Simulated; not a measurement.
```yaml
atoms:
  - { symbol: C, position_ang: [0.8697, 1.6863, -1.5441] }
  - { symbol: C, position_ang: [0.5483, 0.2417, -1.2768] }
  - { symbol: C, position_ang: [1.3080, -0.5520, -0.2585] }
  - { symbol: C, position_ang: [-0.1395, -0.1852, -0.0163] }
  - { symbol: Cl, position_ang: [0.0771, -0.6308, -2.7717] }
  - { symbol: H, position_ang: [1.1533, 2.1861, -0.6045] }
  - { symbol: H, position_ang: [-0.0018, 2.2095, -1.9674] }
  - { symbol: H, position_ang: [1.7073, 1.7764, -2.2530] }
  - { symbol: H, position_ang: [2.0870, -0.0291, 0.3065] }
  - { symbol: H, position_ang: [1.5322, -1.5952, -0.4955] }
  - { symbol: H, position_ang: [-0.3714, 0.5938, 0.7177] }
  - { symbol: H, position_ang: [-0.8825, -0.9834, -0.0915] }
```

Geometry: r2SCAN-D4/def2-SVP.

Theory: isolated molecule in a Gaussian basis; Kohn-Sham density functional theory, functional PBE0.

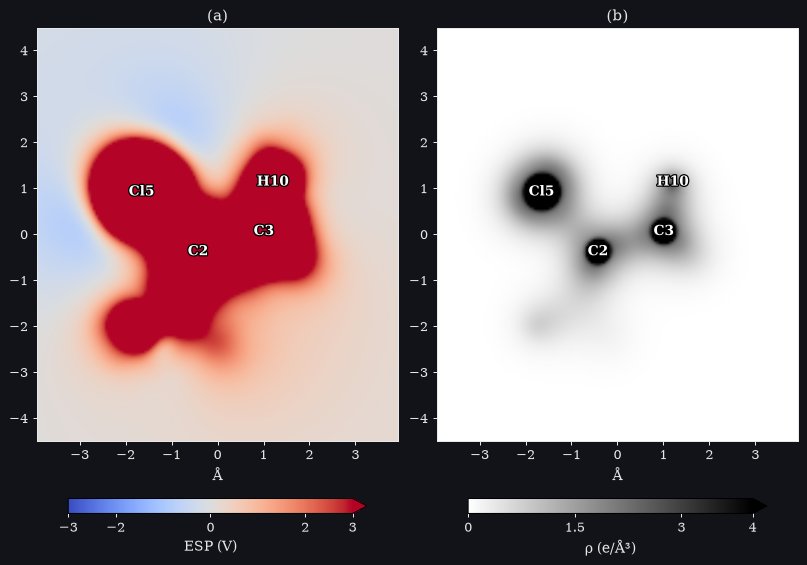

C4H7Cl (SMILES CC1(Cl)CC1). (a) electrostatic potential; (b) total electron density on the plane of atoms C3, C2 and Cl5.

### What does the map show?

- Atoms in the plane: C, Cl and H.
- C–C (1.50 Å): the density is about 1.7 e/Å³ at the midpoint.
- C–Cl (1.79 Å): ρ at the midpoint is about 1.3 e/Å³.
- C–H (1.09 Å): the density is about 2 e/Å³ at the midpoint.
- Outside the dense part of the molecule the potential is most negative (−0.8 V) near Cl5.

Time and hardware: the run behind this (12 atoms in its input) took 12 s of wall time on 2 threads of Arm Neoverse V2. The command was `dft run input.yaml --threads 2 --pin off --max-ram 5220MiB --events-out events.jsonl --progress --plain --runs-dir runs`. The host was shared with other jobs. The program was a development build.
